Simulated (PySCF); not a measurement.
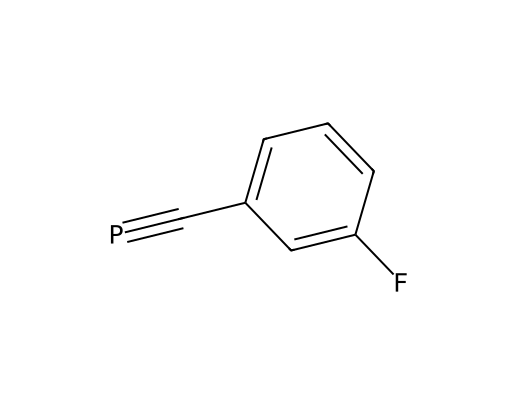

The geometry was computed by an optimisation with GFN2-xTB. No frequency run is at hand to confirm it as a minimum. Level of theory: ωB97X-D/def2-SVPD, gas phase (PySCF 2.14.0). Excitations: vertical, linear response.

Computed properties:

The species is C7H4FP (`Fc1cccc(C#P)c1`).
- dipole moment: 1.60 D
- HOMO energy (Kohn–Sham orbital): −8.63 eV
- LUMO energy (Kohn–Sham orbital): −0.59 eV
- HOMO–LUMO gap: 8.04 eV
- mean static polarisability: 112.2 bohr³
- lowest vertical singlet excitation: 3.94 eV
- its oscillator strength: 0.000
- brightest of the 8 lowest singlets: 6.74 eV
- its oscillator strength: 0.91

The geometry is semi-empirical. Around P such bond lengths and angles can be off by a tenth of an ångström or more and by several degrees, and values that hang on the shape move with them.

The TDDFT wB97X-D/def2-SVPD run behind this (13 atoms in its input) took 35 s of wall time on one thread of Intel Xeon 6975P-C, with a peak memory of 0.9 GiB. The host was shared, so the time is rough.
